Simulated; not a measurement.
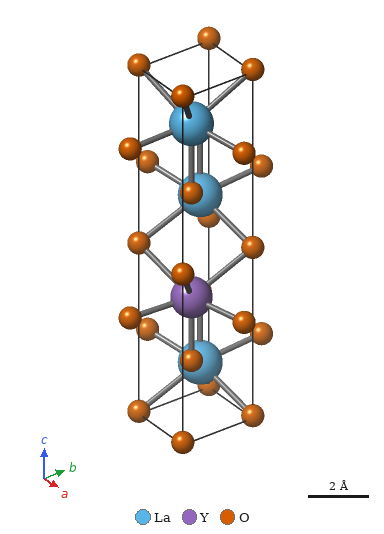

Structure drawing (ball-and-stick), viewed slightly off an axis. The frame is the simulation cell; atoms at its boundary are shown with their periodic copies. Some neighbours outside the box are added.

```
CELL_PARAMETERS angstrom
3.88002 0.00000 0.00000
-1.94001 3.36019 0.00000
0.00000 0.00000 12.22727
ATOMIC_POSITIONS crystal
La 0.66667 0.33333 0.87256
La 0.33333 0.66667 0.12773
La 0.33333 0.66667 0.61158
Y 0.66667 0.33333 0.37139
O 0.66667 0.33333 0.18878
O 0.66667 0.33333 0.67270
O 0.33333 0.66667 0.33285
O 0.33333 0.66667 0.82115
O 0.00000 0.00000 0.00762
O 0.00000 0.00000 0.49363
```

Level of theory and settings: DFT r2SCAN, scalar-relativistic, plane waves, PAW, an energy cutoff of 500 eV, k-point mesh 6×6×2, Gaussian smearing of 0.02 eV, no spin polarisation.

Q: What charge does Bader's analysis assign to each element?

A: La +2.09 e; Y +2.20 e; O -1.47 to -1.36 e.

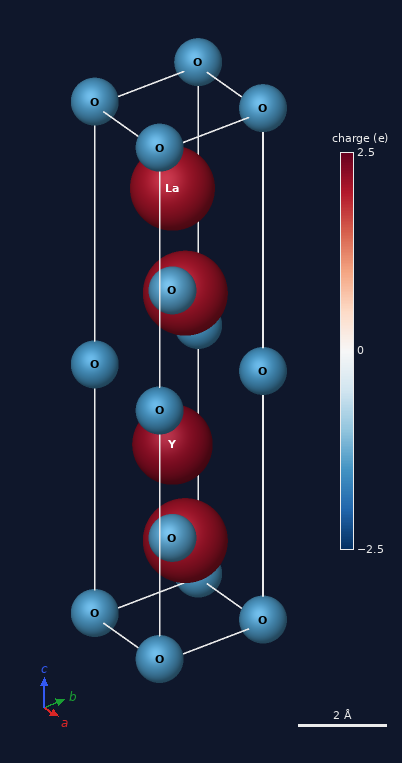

The atoms coloured by those charges.

Provenance: a structure type filled with these elements by a generator (whether the compound takes this form wasn't checked). Earlier steps of the study may have refined or changed the cell and positions. It was the input of a calculation with the program.

The r2SCAN single point behind this (10 atoms in its input) took 3.2 min of wall time on one thread of Intel Xeon Platinum 8488C (Sapphire Rapids), with a peak memory of 1.3 GiB. Command: `dft run input.yaml --threads 1 --pin off --max-ram 2560MiB --backend cpu --events-out ev --progress --plain --runs-dir out`. The host was shared, so the time is rough. The program was a development build.
